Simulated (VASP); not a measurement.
# Run report: CdGe₆₁Si₂, geometry relaxation (part 1 of 6)

The run: geometry relaxation of CdGe₆₁Si₂ (defect cell, 64 atoms in the cell). Method and program: Kohn-Sham DFT of a periodic cell, r2SCAN, VASP PAW PBE potentials, minimal (VASP 6.6.1).

The run did not end well.

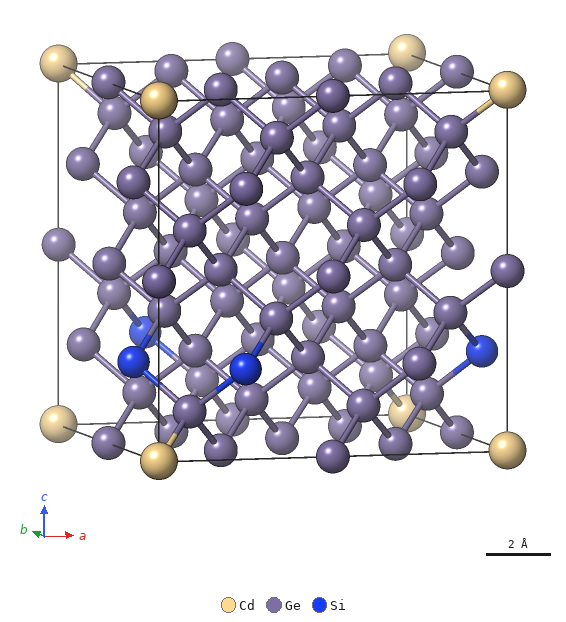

*The input geometry (ball-and-stick view of the cell of the calculation, seen slightly off an axis).*

**INCAR**
```
  PREC = Accurate
  ENCUT = 360
  EDIFF = 1E-6
  ISMEAR = 0
  SIGMA = 0.02
  LREAL = F
  LASPH = T
  NELM = 100
  ALGO = Normal
  ISIF = 2
  LWAVE = F
  LCHARG = F
  METAGGA = R2SCAN
  LMIXTAU = T
  IBRION = 2
  NSW = 60
  EDIFFG = -0.01
  NELECT = 266
```

**KPOINTS**
```
regular mesh
0
Gamma
  2 2 2
```

**POSCAR**
```
CdSi2Ge61
1.0
   11.3800000000      0.0000000000      0.0000000000
    0.0000000000     11.3800000000      0.0000000000
    0.0000000000      0.0000000000     11.3800000000
Cd Ge Si
1 61 2
Direct
    0.0004685600      0.9996486300      0.0025813500
    0.2496497000      0.2487333500      0.9997824300
    0.1246189400      0.1256408500      0.1232320800
    0.1242564500      0.3762227200      0.3769723900
    0.3733952100      0.1256847900      0.3739586500
    0.3740900700      0.3740741100      0.1245513200
    0.0010581700      0.0007565500      0.5000628100
    0.9996141800      0.2500034900      0.7498875100
    0.2508421800      0.9993293000      0.7499934200
    0.2498926700      0.2499444500      0.5002646600
    0.1252099000      0.1264175400      0.6249077400
    0.1266582600      0.3746752000      0.8744926700
    0.3751069800      0.1253774600      0.8752863100
    0.3763720000      0.3762099200      0.6255250700
    0.9996428300      0.4998931500      0.0015009500
    0.0002349600      0.7486080300      0.2492677200
    0.2493867100      0.5012235800      0.2498862000
    0.2524001100      0.7506973000      0.0001325400
    0.1245373100      0.6260324000      0.1247443800
    0.1241248200      0.8756033300      0.3750135500
    0.3762627200      0.6249218500      0.3719631600
    0.3758382700      0.8730059400      0.1266340800
    0.0019341900      0.4995465200      0.4987631500
    0.9985163800      0.7509267100      0.7497853600
    0.2493645700      0.4997415000      0.7522178900
    0.2503684100      0.7507919200      0.5008250300
    0.1260815100      0.6261271000      0.6242455200
    0.1247714800      0.8741921100      0.8742447800
    0.3762122200      0.6244671600      0.8749159500
    0.3742642600      0.8743698400      0.6258370700
    0.4995269800      0.9994880100      0.0005241300
    0.5005314900      0.2508415100      0.2501813400
    0.7481376200      0.0006693400      0.2505292000
    0.7510812100      0.2491011000      0.0026769600
    0.6236912700      0.1257719900      0.1250488000
    0.6244826900      0.3758666900      0.3747011400
    0.8725196900      0.1237604100      0.3754860100
    0.8773766000      0.3734269800      0.1249820000
    0.5015406000      0.0006444600      0.4996011100
    0.4984899900      0.2481085100      0.7492057600
    0.7496087700      0.9976115600      0.7482014100
    0.7503224600      0.2495656700      0.4991984100
    0.6245672400      0.1241370400      0.6259849700
    0.6267415400      0.3772020700      0.8757537700
    0.8757934400      0.1265537300      0.8768461400
    0.8765559700      0.3762873800      0.6243260300
    0.4983012100      0.5009314900      0.9999003500
    0.4999408800      0.7490554800      0.2486184600
    0.7514890300      0.5004939100      0.2488689900
    0.7504146100      0.7503245300      0.0005541800
    0.6273716200      0.6249631500      0.1236411100
    0.6250388100      0.8743136000      0.3755825500
    0.8752235800      0.6253679700      0.3743978200
    0.8754393000      0.8744581400      0.1255493000
    0.4996803500      0.4988123100      0.5005294100
    0.4992501700      0.7515333300      0.7504704000
    0.7504966800      0.5001076200      0.7499369700
    0.7474654500      0.7512978800      0.4991356700
    0.6260155000      0.6243219400      0.6248480100
    0.6247619200      0.8738971700      0.8748176500
    0.8755058500      0.6245601600      0.8736576100
    0.8743912800      0.8752652900      0.6262182700
    0.9997322900      0.2501164000      0.2516805100
    0.2490344400      0.9993717100      0.2501992200
```

Run as:
```bash
cat potpaw_PBE.64/Cd/POTCAR potpaw_PBE.64/Ge/POTCAR potpaw_PBE.64/Si/POTCAR > POTCAR
mpirun -np 4 vasp_std > vasp.out
```

**OSZICAR**
```
N       E                     dE             d eps       ncg     rms          rms(c)
DAV:   1     0.324231504862E+03    0.32423E+03   -0.83584E+04  2688   0.100E+03
DAV:   2    -0.806959331289E+03   -0.11312E+04   -0.10864E+04  3144   0.182E+02
DAV:   3    -0.902868485543E+03   -0.95909E+02   -0.94196E+02  3216   0.522E+01
DAV:   4    -0.905301758135E+03   -0.24333E+01   -0.24026E+01  3248   0.812E+00
DAV:   5    -0.905378291790E+03   -0.76534E-01   -0.76301E-01  3320   0.118E+00    0.191E+01
DAV:   6    -0.900766712788E+03    0.46116E+01   -0.87046E+00  3048   0.103E+01    0.136E+01
DAV:   7    -0.871175642178E+03    0.29591E+02   -0.51931E+00  2928   0.613E+00    0.383E+00
DAV:   8    -0.874047664205E+03   -0.28720E+01   -0.36100E+00  2984   0.407E+00    0.124E+00
DAV:   9    -0.873743333877E+03    0.30433E+00   -0.53173E-01  3064   0.193E+00    0.960E-01
DAV:  10    -0.873719416384E+03    0.23917E-01   -0.19581E-01  2928   0.103E+00    0.411E-01
DAV:  11    -0.873881573434E+03   -0.16216E+00   -0.11889E-01  2912   0.864E-01    0.130E-01
DAV:  12    -0.873900455647E+03   -0.18882E-01   -0.19352E-02  3024   0.360E-01    0.106E-01
DAV:  13    -0.873899609361E+03    0.84629E-03   -0.26108E-03  3088   0.129E-01    0.523E-02
DAV:  14    -0.873901039345E+03   -0.14300E-02   -0.32708E-03  2920   0.135E-01    0.224E-02
DAV:  15    -0.873902875016E+03   -0.18357E-02   -0.11634E-03  2912   0.108E-01    0.243E-02
DAV:  16    -0.873903006318E+03   -0.13130E-03   -0.44174E-05  3152   0.189E-02    0.191E-02
DAV:  17    -0.873902873817E+03    0.13250E-03   -0.51366E-05  2912   0.212E-02    0.123E-02
DAV:  18    -0.873903031528E+03   -0.15771E-03   -0.58613E-05  2912   0.250E-02    0.389E-03
DAV:  19    -0.873903035895E+03   -0.43671E-05   -0.38288E-06  2512   0.465E-03    0.244E-03
DAV:  20    -0.873903037441E+03   -0.15460E-05   -0.98688E-07  1992   0.267E-03    0.130E-03
DAV:  21    -0.873903038301E+03   -0.85983E-06   -0.88748E-07  1840   0.232E-03
   1 F= -.87390304E+03 E0= -.87390141E+03  d E =-.873903E+03
       N       E                     dE             d eps       ncg     rms          rms(c)
DAV:   1    -0.874180767322E+03   -0.27773E+00   -0.12109E+01  2856   0.671E+00    0.130E+00
DAV:   2    -0.874294005095E+03   -0.11324E+00   -0.85923E-01  3176   0.159E+00    0.486E-01
DAV:   3    -0.874298930616E+03   -0.49255E-02   -0.20741E-02  3304   0.319E-01    0.302E-01
DAV:   4    -0.874296512396E+03    0.24182E-02   -0.84598E-03  3064   0.215E-01    0.889E-02
DAV:   5    -0.874298119928E+03   -0.16075E-02   -0.68515E-03  2904   0.194E-01    0.491E-02
DAV:   6    -0.874299868293E+03   -0.17484E-02   -0.17012E-03  2912   0.975E-02    0.326E-02
DAV:   7    -0.874299878215E+03   -0.99220E-05   -0.28834E-04  3112   0.416E-02    0.119E-02
DAV:   8    -0.874300011577E+03   -0.13336E-03   -0.75285E-05  2960   0.246E-02    0.391E-03
DAV:   9    -0.874300017233E+03   -0.56560E-05   -0.78385E-06  2944   0.808E-03    0.212E-03
DAV:  10    -0.874300019493E+03   -0.22599E-05   -0.24407E-06  2384   0.501E-03    0.763E-04
DAV:  11    -0.874300021541E+03   -0.20480E-05   -0.58870E-07  1848   0.258E-03    0.370E-04
DAV:  12    -0.874300021679E+03   -0.13755E-06   -0.57365E-08  1680   0.679E-04
   2 F= -.87430002E+03 E0= -.87429961E+03  d E =-.396983E+00
       N       E                     dE             d eps       ncg     rms          rms(c)
DAV:   1    -0.874313209051E+03   -0.13188E-01   -0.14119E+00  2904   0.229E+00    0.441E-01
DAV:   2    -0.874326498058E+03   -0.13289E-01   -0.10145E-01  3192   0.546E-01    0.157E-01
DAV:   3    -0.874327013689E+03   -0.51563E-03   -0.24778E-03  3224   0.110E-01    0.983E-02
DAV:   4    -0.874326750459E+03    0.26323E-03   -0.10081E-03  3072   0.744E-02    0.299E-02
DAV:   5    -0.874326922295E+03   -0.17184E-03   -0.82522E-04  2896   0.673E-02    0.167E-02
DAV:   6    -0.874327129592E+03   -0.20730E-03   -0.20295E-04  2912   0.333E-02    0.109E-02
DAV:   7    -0.874327131126E+03   -0.15333E-05   -0.30312E-05  3112   0.135E-02    0.391E-03
DAV:   8    -0.874327144471E+03   -0.13345E-04   -0.78897E-06  2848   0.801E-03    0.141E-03
DAV:   9    -0.874327145074E+03   -0.60304E-06   -0.96429E-07  2040   0.286E-03
   3 F= -.87432715E+03 E0= -.87432699E+03  d E =-.424107E+00
       N       E                     dE             d eps       ncg     rms          rms(c)
DAV:   1    -0.874356598699E+03   -0.29454E-01   -0.16625E+00  2880   0.243E+00    0.400E-01
DAV:   2    -0.874367181193E+03   -0.10582E-01   -0.83096E-02  3200   0.513E-01    0.143E-01
DAV:   3    -0.874368200830E+03   -0.10196E-02   -0.27791E-03  3176   0.123E-01    0.921E-02
DAV:   4    -0.874367804553E+03    0.39628E-03   -0.13163E-03  3040   0.871E-02    0.328E-02
DAV:   5    -0.874368171439E+03   -0.36689E-03   -0.12943E-03  2912   0.839E-02    0.176E-02
DAV:   6    -0.874368485509E+03   -0.31407E-03   -0.27054E-04  2928   0.386E-02    0.131E-02
DAV:   7    -0.874368482538E+03    0.29713E-05   -0.32165E-05  3136   0.139E-02    0.467E-03
DAV:   8    -0.874368495368E+03   -0.12830E-04   -0.12992E-05  2960   0.103E-02    0.162E-03
DAV:   9    -0.874368497821E+03   -0.24522E-05   -0.27738E-06  2384   0.522E-03    0.821E-04
DAV:  10    -0.874368499278E+03   -0.14572E-05   -0.90271E-07  1992   0.309E-03    0.297E-04
DAV:  11    -0.874368500006E+03   -0.72808E-06   -0.16800E-07  1680   0.134E-03
   4 F= -.87436850E+03 E0= -.87436846E+03  d E =-.413549E-01
       N       E                     dE             d eps       ncg     rms          rms(c)
DAV:   1    -0.874370745368E+03   -0.22461E-02   -0.45923E-01  2888   0.128E+00    0.211E-01
DAV:   2    -0.874373678517E+03   -0.29331E-02   -0.23038E-02  3200   0.270E-01    0.748E-02
DAV:   3    -0.874373957001E+03   -0.27848E-03   -0.77756E-04  3168   0.652E-02    0.481E-02
DAV:   4    -0.874373849473E+03    0.10753E-03   -0.36809E-04  3048   0.459E-02    0.172E-02
DAV:   5    -0.874373950917E+03   -0.10144E-03   -0.35896E-04  2912   0.440E-02    0.931E-03
DAV:   6    -0.874374034591E+03   -0.83674E-04   -0.74015E-05  2928   0.201E-02    0.692E-03
DAV:   7    -0.874374033638E+03    0.95363E-06   -0.88354E-06  2976   0.726E-03
   5 F= -.87437403E+03 E0= -.87437402E+03  d E =-.468886E-01
       N       E                     dE             d eps       ncg     rms          rms(c)
DAV:   1    -0.874381171732E+03   -0.71371E-02   -0.73113E-01  2808   0.146E+00    0.159E-01
DAV:   2    -0.874383464550E+03   -0.22928E-02   -0.16547E-02  3200   0.240E-01    0.628E-02
DAV:   3    -0.874384177070E+03   -0.71252E-03   -0.85353E-04  3056   0.712E-02    0.439E-02
DAV:   4    -0.874383874890E+03    0.30218E-03   -0.51851E-04  3016   0.523E-02    0.163E-02
DAV:   5    -0.874384216725E+03   -0.34184E-03   -0.51075E-04  2904   0.511E-02    0.818E-03
DAV:   6    -0.874384282563E+03   -0.65838E-04   -0.50628E-05  3016   0.164E-02    0.684E-03
DAV:   7    -0.874384278853E+03    0.37104E-05   -0.54022E-06  2816   0.600E-03    0.315E-03
DAV:   8    -0.874384282259E+03   -0.34062E-05   -0.40749E-06  2536   0.550E-03    0.102E-03
DAV:   9    -0.874384282658E+03   -0.39948E-06   -0.12904E-06  2128   0.352E-03
   6 F= -.87438428E+03 E0= -.87438426E+03  d E =-.102490E-01
       N       E                     dE             d eps       ncg     rms          rms(c)
DAV:   1    -0.874384222890E+03    0.59369E-04   -0.10208E+00  2776   0.172E+00    0.188E-01
DAV:   2    -0.874387381414E+03   -0.31585E-02   -0.23038E-02  3200   0.283E-01    0.742E-02
DAV:   3    -0.874388383551E+03   -0.10021E-02   -0.11867E-03  3056   0.844E-02    0.520E-02
DAV:   4    -0.874387955223E+03    0.42833E-03   -0.72251E-04  3008   0.620E-02    0.192E-02
DAV:   5    -0.874388436427E+03   -0.48120E-03   -0.71401E-04  2904   0.608E-02    0.967E-03
DAV:   6    -0.874388531282E+03   -0.94855E-04   -0.71549E-05  3040   0.196E-02    0.807E-03
DAV:   7    -0.874388525929E+03    0.53531E-05   -0.76572E-06  2928   0.717E-03    0.373E-03
DAV:   8    -0.874388530932E+03   -0.50029E-05   -0.57169E-06  2624   0.660E-03    0.122E-03
DAV:   9    -0.874388531499E+03   -0.56674E-06   -0.18219E-06  2264   0.425E-03
   7 F= -.87438853E+03 E0= -.87438851E+03  d E =-.144979E-01
       N       E                     dE             d eps       ncg     rms          rms(c)
DAV:   1    -0.874390663259E+03   -0.21323E-02   -0.44572E-01  2752   0.121E+00    0.143E-01
DAV:   2    -0.874392682846E+03   -0.20196E-02   -0.14291E-02  3256   0.218E-01    0.565E-02
DAV:   3    -0.874393001584E+03   -0.31874E-03   -0.54463E-04  3136   0.555E-02    0.381E-02
DAV:   4    -0.874392815712E+03    0.18587E-03   -0.34292E-04  2976   0.428E-02    0.130E-02
DAV:   5    -0.874393018371E+03   -0.20266E-03   -0.30469E-04  2912   0.399E-02    0.682E-03
DAV:   6    -0.874393054207E+03   -0.35836E-04   -0.35351E-05  3064   0.139E-02    0.505E-03
DAV:   7    -0.874393053297E+03    0.90960E-06   -0.58837E-06  2808   0.601E-03
   8 F= -.87439305E+03 E0= -.87439302E+03  d E =-.452180E-02
       N       E                     dE             d eps       ncg     rms          rms(c)
DAV:   1    -0.874393101999E+03   -0.47792E-04   -0.41525E-02  2816   0.369E-01    0.439E-02
DAV:   2    -0.874393298370E+03   -0.19637E-03   -0.13385E-03  3256   0.667E-02    0.173E-02
DAV:   3    -0.874393326328E+03   -0.27958E-04   -0.50483E-05  3144   0.166E-02    0.116E-02
DAV:   4    -0.874393311433E+03    0.14895E-04   -0.30902E-05  2976   0.126E-02    0.403E-03
DAV:   5    -0.874393328504E+03   -0.17071E-04   -0.27146E-05  2920   0.116E-02    0.208E-03
DAV:   6    -0.874393331284E+03   -0.27801E-05   -0.31958E-06  2536   0.405E-03    0.153E-03
DAV:   7    -0.874393331238E+03    0.45815E-07   -0.55526E-07  1768   0.180E-03
   9 F= -.87439333E+03 E0= -.87439330E+03  d E =-.479974E-02
       N       E                     dE             d eps       ncg     rms          rms(c)
DAV:   1    -0.874393968530E+03   -0.63725E-03   -0.12820E-01  2752   0.659E-01    0.870E-02
DAV:   2    -0.874394692761E+03   -0.72423E-03   -0.50157E-03  3232   0.128E-01    0.339E-02
DAV:   3    -0.874394761612E+03   -0.68852E-04   -0.15738E-04  3152   0.300E-02    0.224E-02
DAV:   4    -0.874394712510E+03    0.49103E-04   -0.10332E-04  3008   0.235E-02    0.730E-03
DAV:   5    -0.874394762658E+03   -0.50148E-04   -0.90492E-05  2896   0.219E-02    0.414E-03
DAV:   6    -0.874394775136E+03   -0.12478E-04   -0.12345E-05  2920   0.823E-03    0.281E-03
DAV:   7    -0.874394775298E+03   -0.16216E-06   -0.19921E-06  2312   0.341E-03
  10 F= -.87439478E+03 E0= -.87439475E+03  d E =-.144406E-02
       N       E                     dE             d eps       ncg     rms          rms(c)
DAV:   1    -0.874394788223E+03   -0.13088E-04   -0.12878E-02  2864   0.209E-01    0.277E-02
DAV:   2    -0.874394863208E+03   -0.74985E-04   -0.50581E-04  3232   0.407E-02    0.107E-02
DAV:   3    -0.874394869554E+03   -0.63459E-05   -0.15700E-05  3160   0.929E-03    0.709E-03
DAV:   4    -0.874394865314E+03    0.42406E-05   -0.10119E-05  2968   0.723E-03    0.234E-03
DAV:   5    -0.874394869890E+03   -0.45761E-05   -0.87325E-06  2808   0.661E-03    0.131E-03
DAV:   6    -0.874394870938E+03   -0.10485E-05   -0.12039E-06  2088   0.249E-03    0.875E-04
DAV:   7    -0.874394870963E+03   -0.24673E-07   -0.21973E-07  1616   0.107E-03
  11 F= -.87439487E+03 E0= -.87439484E+03  d E =-.153972E-02
       N       E                     dE             d eps       ncg     rms          rms(c)
DAV:   1    -0.874395100872E+03   -0.22993E-03   -0.88291E-02  2752   0.497E-01    0.501E-02
DAV:   2    -0.874395362557E+03   -0.26168E-03   -0.17949E-03  3168   0.795E-02    0.230E-02
DAV:   3    -0.874395438532E+03   -0.75975E-04   -0.10286E-04  3080   0.245E-02    0.160E-02
DAV:   4    -0.874395391820E+03    0.46712E-04   -0.67247E-05  2952   0.186E-02    0.583E-03
DAV:   5    -0.874395439518E+03   -0.47698E-04   -0.62089E-05  2872   0.179E-02    0.264E-03
DAV:   6    -0.874395445893E+03   -0.63752E-05   -0.64627E-06  2904   0.593E-03    0.218E-03
DAV:   7    -0.874395446110E+03   -0.21724E-06   -0.75288E-07  1928   0.221E-03
  12 F= -.87439545E+03 E0= -.87439542E+03  d E =-.575147E-03
       N       E                     dE             d eps       ncg     rms          rms(c)
DAV:   1    -0.874395436512E+03    0.93814E-05   -0.24713E-02  2808   0.263E-01    0.266E-02
DAV:   2    -0.874395513425E+03   -0.76913E-04   -0.50561E-04  3176   0.421E-02    0.122E-02
DAV:   3    -0.874395533514E+03   -0.20089E-04   -0.28212E-05  3088   0.127E-02    0.848E-03
DAV:   4    -0.874395521475E+03    0.12038E-04   -0.18344E-05  2920   0.961E-03    0.310E-03
DAV:   5    -0.874395533963E+03   -0.12488E-04   -0.16963E-05  2840   0.918E-03    0.141E-03
DAV:   6    -0.874395535583E+03   -0.16198E-05   -0.17556E-06  2240   0.304E-03    0.114E-03
DAV:   7    -0.874395535641E+03   -0.57873E-07   -0.22585E-07  1592   0.117E-03
  13 F= -.87439554E+03 E0= -.87439552E+03  d E =-.664678E-03
       N       E                     dE             d eps       ncg     rms          rms(c)
DAV:   1    -0.874395463691E+03    0.71892E-04   -0.10896E-01  2720   0.506E-01    0.446E-02
DAV:   2    -0.874395713786E+03   -0.25009E-03   -0.16794E-03  3152   0.767E-02    0.211E-02
DAV:   3    -0.874395823607E+03   -0.10982E-03   -0.11129E-04  3008   0.253E-02    0.156E-02
DAV:   4    -0.874395769574E+03    0.54034E-04   -0.62161E-05  2928   0.174E-02    0.603E-03
DAV:   5    -0.874395820522E+03   -0.50948E-04   -0.62055E-05  2848   0.179E-02    0.242E-03
DAV:   6    -0.874395826304E+03   -0.57822E-05   -0.63232E-06  2832   0.579E-03    0.200E-03
DAV:   7    -0.874395826542E+03   -0.23807E-06   -0.83891E-07  1928   0.232E-03
  14 F= -.87439583E+03 E0= -.87439581E+03  d E =-.290901E-03
       N       E                     dE             d eps       ncg     rms          rms(c)
DAV:   1    -0.874395811217E+03    0.15087E-04   -0.11213E-02  2800   0.162E-01    0.144E-02
DAV:   2    -0.874395838717E+03   -0.27500E-04   -0.17433E-04  3152   0.246E-02    0.676E-03
DAV:   3    -0.874395849400E+03   -0.10683E-04   -0.11377E-05  2952   0.794E-03    0.497E-03
DAV:   4    -0.874395844290E+03    0.51104E-05   -0.62681E-06  2720   0.544E-03    0.194E-03
DAV:   5    -0.874395849140E+03   -0.48500E-05   -0.62377E-06  2624   0.553E-03    0.764E-04
DAV:   6    -0.874395849675E+03   -0.53568E-06   -0.63807E-07  1736   0.179E-03
```

**Parts of OUTCAR**
```
PREC = Accurate
   ENCUT = 360
   EDIFF = 1E-6
   ISMEAR = 0
   LREAL = F
   LASPH = T
   NELM = 100
   ISIF = 2
   METAGGA = R2SCAN
   IBRION = 2
   NSW = 60
   EDIFFG = -0.01
   NELECT = 266
```

Cost: the r2SCAN relaxation behind this (64 atoms in its input) was stopped at its time limit after 3.4 h of wall time on 4 MPI ranks of Intel Xeon 6975P-C (Granite Rapids). The host was shared with other jobs.
